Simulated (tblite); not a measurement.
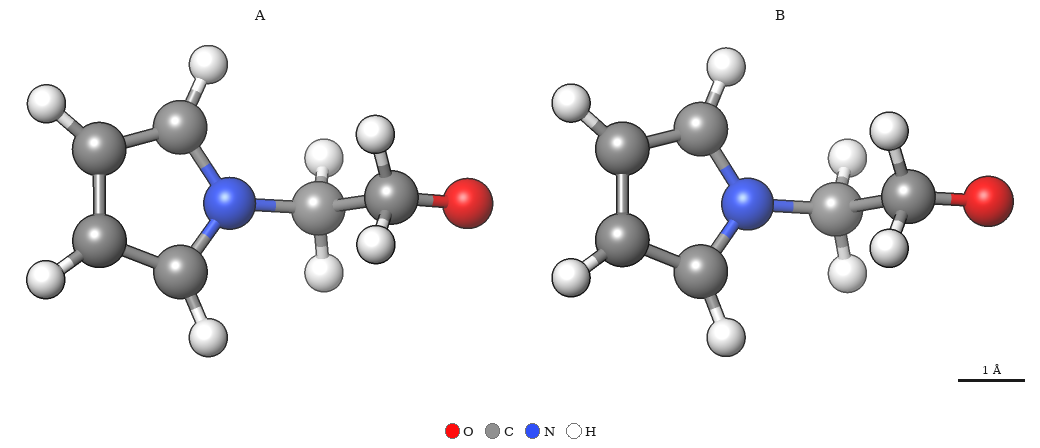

Two geometries of C6H8NO (charge −1), drawn at one scale. One is the start of a relaxation, the other its converged end. The picture is a ball-and-stick view, seen from a free direction.

All numbers below come from GFN2-xTB geometry optimisation, gas phase (tblite 0.8.0). 

Question: Which of the two is the end point?

Answer: Structure B is the relaxed one. The O atom moves most after the best rigid fit: 0.20 Å. By element the largest moves are O 0.20 Å, H 0.14 Å, N 0.13 Å, C 0.08 Å. Near-neighbour distances that change, for instance: C–C 1.554 → 1.611 Å, C–H 1.102 → 1.145 Å, C–N 1.384 → 1.354 Å, C–N 1.450 → 1.427 Å. Among the angles between lasting bonds that change: O–C–C 107.9° → 113.3°, H–C–H 99.9° → 104.1°, C–C–H 111.3° → 107.3°. After 37 geometry steps the energy has fallen by 4.52 kcal/mol.
